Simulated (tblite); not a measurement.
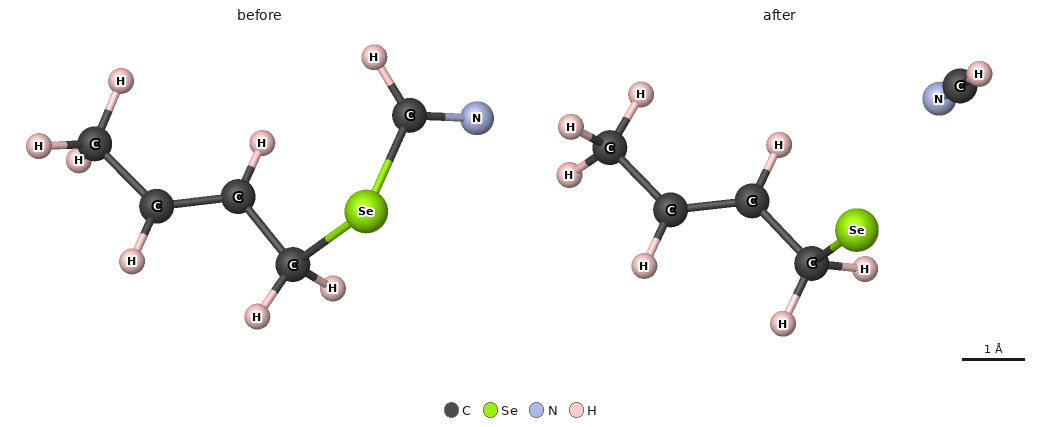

The structure of C5H8NSe (multiplicity 2) before (left) and after (right) a relaxation, at one scale.

Style: ball-and-stick. Shown at a tilt.

These are results of GFN2-xTB geometry optimisation, gas phase (tblite), not measurements. 

Summarise the run.

Answer. An H atom moves most after the best rigid fit: 1.57 Å. By element the largest moves are H 1.57 Å, N 1.15 Å, Se 0.77 Å, C 0.71 Å. Some distances before and after: C–Se 1.936 → 3.299 Å, N–Se 2.832 → 3.688 Å, C–N 1.285 → 1.139 Å, C–H 1.102 → 1.059 Å. Bonds break, among them: C–Se (1.94 → 3.30 Å). Among the angles between lasting bonds that change: N–C–H 120.7° → 179.7°, C–C–C 116.8° → 123.9°, C–C–H 122.0° → 115.4°. Among other motions, groups turn about C–C by about 35°. After 151 geometry steps the energy has fallen by 26.5 kcal/mol. Cost: 1.5 s on 1 thread of Arm Neoverse N1, with other jobs on the host.
